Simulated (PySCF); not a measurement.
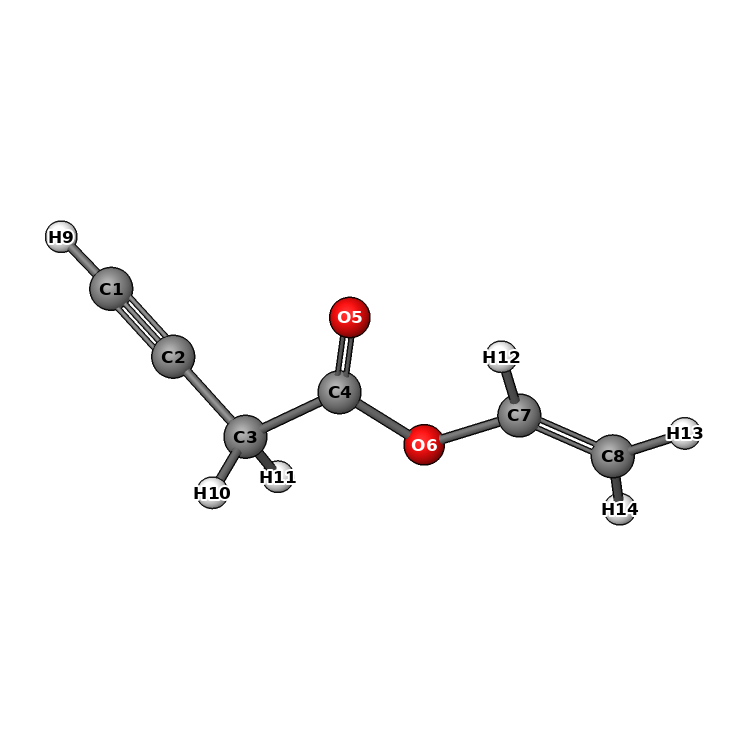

The questions are on isotropic NMR shieldings of the O atoms. Geometry: a frame of a GFN2-xTB molecular-dynamics simulation, not a minimum. Method: GIAO PBE0/pcSseg-1 NMR shielding, non-relativistic, gas phase (PySCF 2.14.0).

Give the isotropic NMR shieldings of the O atoms atom by atom.

```json
{"atom": "O5", "σ (ppm)": "−90.1"}
{"atom": "O6", "σ (ppm)": "57.3"}
```

Cost: the PBE0/pcSseg-1 NMR shielding run behind this (14 atoms in its input) took 43 s on one thread of Arm Neoverse N1, with a peak memory of 0.73 GiB. The host was shared, so the time is rough.
